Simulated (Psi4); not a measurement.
**FNO-CCSD/pcSseg-1 (density fitting, density fitting for correlation) run of CCl2 (dichloromethylene)**

Aim: the energy change on altering one bond length of CCl2 (dichloromethylene) at FNO-CCSD/pcSseg-1 (density fitting, density fitting for correlation), from 2 runs. The job is set up through a Python script.

The results are computed with Psi4 1.11.

4 further runs of the same task are left out: 1 that didn't finish, 3 set aside as unsound or not needed.

### Step 1. The structure to begin with

CCl2: 3 atoms, total charge 0, spin state singlet. As SMILES, `Cl[C]Cl`. The shape is that of a PBE0-D4/def2-TZVP optimisation.

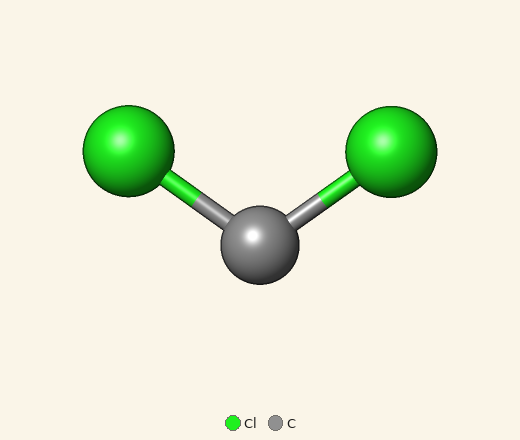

Viewed from a chosen angle; chlorine green, carbon grey.

### Step 2. The energy at FNO-CCSD/pcSseg-1 (density fitting, density fitting for correlation)

The input, run.py:

```python
import psi4

psi4.set_memory('1600 MB')
psi4.set_num_threads(1)
psi4.core.set_output_file('run.log', False)

mol = psi4.geometry("""
0 1
Cl     1.236700    -0.329300     0.644300
C     -0.231600    -0.585100    -0.189800
Cl    -1.005100     0.914500    -0.454500
units angstrom
no_reorient
no_com
""")

options = {'basis': 'pcSseg-1', 'reference': 'rhf', 'freeze_core': True, 'cc_type': 'df', 'scf_type': 'df'}
psi4.set_options(options)

energy_value, wavefunction = psi4.energy('fno-ccsd', molecule=mol, return_wfn=True)
print(f'fno-ccsd energy: {energy_value:.10f} Eh')
for k, v in sorted(psi4.core.scalar_variables().items()):
    print(f'{k:45s} {v:18.10f}')
```

Started as:

```console
$ python run.py
```

run.log:

```text
[...]
  Running in c1 symmetry.
[...]
  Nuclear repulsion =  118.034069031944654
[...]
  Multiplicity = 1
[...]
  Nalpha       = 20
  Nbeta        = 20
[...]
    Number of basis functions: 65
[...]
   @DF-RHF iter   1:  -956.65018874785164   -2.62286e-01   4.02287e-03 DIIS/ADIIS
[...]
   @DF-RHF iter  11:  -956.68332594077322   -2.47837e-11   9.34424e-09 DIIS
[...]
    Orbital Energies [Eh]
    ---------------------
    Doubly Occupied:
       1A   -104.897501     2A   -104.897492     3A    -11.408422
       4A    -10.608769     5A    -10.608740     6A     -8.089032
       7A     -8.089025     8A     -8.086590     9A     -8.086583
      10A     -8.086016    11A     -8.086009    12A     -1.238615
      13A     -1.134218    14A     -0.812036    15A     -0.625523
      16A     -0.589855    17A     -0.562516    18A     -0.491699
      19A     -0.476057    20A     -0.404632
[...]
  @DF-RHF Final Energy:  -956.68332594077322
   => Energetics <=
    Nuclear Repulsion Energy =            118.0340690319446537
    One-Electron Energy =               -1554.8761285751224932
    Two-Electron Energy =                 480.1587336024045385
    Total Energy =                       -956.6833259407733294
[...]
 Multipole Moments:
 ------------------------------------------------------------------------------------
     Multipole            Electronic (a.u.)      Nuclear  (a.u.)        Total (a.u.)
 ------------------------------------------------------------------------------------
 L = 1.  Multiply by 2.5417464519 to convert [e a0] to [Debye]
 Dipole X            :         -4.6783329            4.8142663            0.1359334
 Dipole Y            :        -11.8224443           12.1656789            0.3432345
 Dipole Z            :         -3.8339918            3.9453702            0.1113784
 Magnitude           :                                                    0.3856073
[...]
      * MP2 total energy:                  -957.082255483102
[...]
      * CCSD total energy:                 -957.114486830028
[...]
```

Standard output:

```text
fno-ccsd energy: -957.1144868300 Eh
CC D1 DIAGNOSTIC                                    0.0731304115
CC T1 DIAGNOSTIC                                    0.0204444197
CCSD CORRELATION ENERGY                            -0.4311608893
CCSD DOUBLES ENERGY                                -0.4311608893
CCSD ITERATIONS                                    16.0000000000
CCSD OPPOSITE-SPIN CORRELATION ENERGY              -0.3319997743
CCSD SAME-SPIN CORRELATION ENERGY                  -0.0991611150
CCSD SINGLES ENERGY                                 0.0000000000
CCSD TOTAL ENERGY                                -957.1144868300
CURRENT CORRELATION ENERGY                         -0.4311608893
CURRENT ENERGY                                   -957.1144868300
CURRENT REFERENCE ENERGY                         -956.6833259408
DD SOLVATION ENERGY                                 0.0000000000
HF KINETIC ENERGY                                 956.3717832589
HF POTENTIAL ENERGY                             -1913.0551091997
HF TOTAL ENERGY                                  -956.6833259408
HF VIRIAL RATIO                                     2.0003257548
MP2 CORRELATION ENERGY                             -0.3989295423
MP2 DOUBLES ENERGY                                 -0.3989295423
MP2 OPPOSITE-SPIN CORRELATION ENERGY               -0.2922355077
MP2 SAME-SPIN CORRELATION ENERGY                   -0.1066940346
MP2 SINGLES ENERGY                                  0.0000000000
MP2 TOTAL ENERGY                                 -957.0822554831
NAUX (CC)                                         172.0000000000
NAUX (SCF)                                        331.0000000000
NUCLEAR REPULSION ENERGY                          118.0340690319
ONE-ELECTRON ENERGY                             -1554.8761285751
PCM POLARIZATION ENERGY                             0.0000000000
PE ENERGY                                           0.0000000000
SCF ITERATION ENERGY                             -956.6833259408
SCF ITERATIONS                                     11.0000000000
SCF TOTAL ENERGY                                 -956.6833259408
TWO-ELECTRON ENERGY                               480.1587336024
```

It took 8.7 s on 1 thread of AMD EPYC 7R43 (Zen 3), shared host; peak memory 0.21 GiB.

### Step 3. The distorted shape, same level

The input, calc.py:

```python
import psi4

psi4.set_memory('1600 MB')
psi4.set_num_threads(1)
psi4.set_output_file('output.dat', False)

geom = psi4.geometry("""
0 1
Cl     1.159361    -0.179362     0.617834
C     -0.308939    -0.435162    -0.216266
Cl    -1.005100     0.914500    -0.454500
no_reorient
no_com
""")

psi4.set_options({
    'basis': 'pcSseg-1',
    'reference': 'rhf',
    'freeze_core': True,
    'cc_type': 'df',
    'scf_type': 'df',
})

E = psi4.energy('fno-ccsd')
print('E =', round(E, 9))
for k, v in sorted(psi4.core.scalar_variables().items()):
    print(f'{k:45s} {v:18.10f}')
```

Started as:

```console
$ python calc.py
```

output.dat:

```text
[...]
  Running in c1 symmetry.
[...]
  Nuclear repulsion =  124.390302083488564
[...]
  Multiplicity = 1
[...]
  Nalpha       = 20
  Nbeta        = 20
[...]
    Number of basis functions: 65
[...]
   @DF-RHF iter   1:  -956.63527759092312    7.60111e-02   3.70802e-03 DIIS/ADIIS
[...]
   @DF-RHF iter  13:  -956.66429349974192    1.47793e-12   2.42588e-09 DIIS
[...]
    Orbital Energies [Eh]
    ---------------------
    Doubly Occupied:
       1A   -104.912939     2A   -104.879240     3A    -11.373812
       4A    -10.629130     5A    -10.591261     6A     -8.109810
       7A     -8.106545     8A     -8.105670     9A     -8.071546
      10A     -8.069048    11A     -8.068565    12A     -1.291492
      13A     -1.136799    14A     -0.813213    15A     -0.642792
      16A     -0.609396    17A     -0.589675    18A     -0.487933
      19A     -0.470182    20A     -0.385573
[...]
  @DF-RHF Final Energy:  -956.66429349974192
   => Energetics <=
    Nuclear Repulsion Energy =            124.3903020834885638
    One-Electron Energy =               -1567.4199467399280365
    Two-Electron Energy =                 486.3653511566974430
    Total Energy =                       -956.6642934997419161
[...]
 Multipole Moments:
 ------------------------------------------------------------------------------------
     Multipole            Electronic (a.u.)      Nuclear  (a.u.)        Total (a.u.)
 ------------------------------------------------------------------------------------
 L = 1.  Multiply by 2.5417464519 to convert [e a0] to [Debye]
 Dipole X            :         -1.5867312            1.4528271           -0.1339041
 Dipole Y            :        -18.0430955           18.6825392            0.6394437
 Dipole Z            :         -2.8002805            2.7950599           -0.0052206
 Magnitude           :                                                    0.6533344
[...]
      * MP2 total energy:                  -957.063163289764
[...]
      * CCSD total energy:                 -957.093481757314
[...]
```

The script printed:

```text
E = -957.093481757
CC D1 DIAGNOSTIC                                    0.0610901339
CC T1 DIAGNOSTIC                                    0.0174874532
CCSD CORRELATION ENERGY                            -0.4291882576
CCSD DOUBLES ENERGY                                -0.4291882576
CCSD ITERATIONS                                    17.0000000000
CCSD OPPOSITE-SPIN CORRELATION ENERGY              -0.3289001052
CCSD SAME-SPIN CORRELATION ENERGY                  -0.1002881524
CCSD SINGLES ENERGY                                 0.0000000000
CCSD TOTAL ENERGY                                -957.0934817573
CURRENT CORRELATION ENERGY                         -0.4291882576
CURRENT ENERGY                                   -957.0934817573
CURRENT REFERENCE ENERGY                         -956.6642934997
DD SOLVATION ENERGY                                 0.0000000000
HF KINETIC ENERGY                                 956.7873919698
HF POTENTIAL ENERGY                             -1913.4516854696
HF TOTAL ENERGY                                  -956.6642934997
HF VIRIAL RATIO                                     1.9998713419
MP2 CORRELATION ENERGY                             -0.3988697900
MP2 DOUBLES ENERGY                                 -0.3988697900
MP2 OPPOSITE-SPIN CORRELATION ENERGY               -0.2909629915
MP2 SAME-SPIN CORRELATION ENERGY                   -0.1079067985
MP2 SINGLES ENERGY                                  0.0000000000
MP2 TOTAL ENERGY                                 -957.0631632898
NAUX (CC)                                         172.0000000000
NAUX (SCF)                                        331.0000000000
NUCLEAR REPULSION ENERGY                          124.3903020835
ONE-ELECTRON ENERGY                             -1567.4199467399
PCM POLARIZATION ENERGY                             0.0000000000
PE ENERGY                                           0.0000000000
SCF ITERATION ENERGY                             -956.6642934997
SCF ITERATIONS                                     13.0000000000
SCF TOTAL ENERGY                                 -956.6642934997
TWO-ELECTRON ENERGY                               486.3653511567
```

Wall time 8.4 s (1 thread of AMD EPYC 7R43 (Zen 3), shared host); peak memory 0.21 GiB.

### Step 4. Outcome

Level: FNO-CCSD/pcSseg-1 (density fitting, density fitting for correlation), 11 core orbitals frozen.

| quantity | value |
| --- | --- |
| first shape: total energy | -957.11449 Eh |
| first shape: HOMO energy (Hartree–Fock orbitals) | -11.01 eV |
| first shape: LUMO energy (Hartree–Fock orbitals) | 0.79 eV |
| first shape: HOMO–LUMO gap (Hartree–Fock orbitals) | 11.80 eV |
| first shape: correlation energy (11 core orbitals frozen) | -431.2 mEh |
| first shape: T1 diagnostic | 0.020 |
| distorted shape: total energy | -957.09348 Eh |
| distorted shape: HOMO energy (Hartree–Fock orbitals) | -10.49 eV |
| distorted shape: LUMO energy (Hartree–Fock orbitals) | 1.25 eV |
| distorted shape: HOMO–LUMO gap (Hartree–Fock orbitals) | 11.74 eV |
| distorted shape: correlation energy (11 core orbitals frozen) | -429.2 mEh |
| distorted shape: T1 diagnostic | 0.017 |
| energy change with the C2–Cl3 bond shortened from 1.708 to 1.537 Å | 0.572 eV |

**Reading.** With the C2–Cl3 bond shortened from 1.708 to 1.537 Å the energy rises by 0.57 eV (13.2 kcal/mol). The first shape isn't relaxed at this level, so the change isn't measured from a minimum. The T1 diagnostic (first shape) of 0.020 is above the customary mark for such species, so a single reference may not serve.
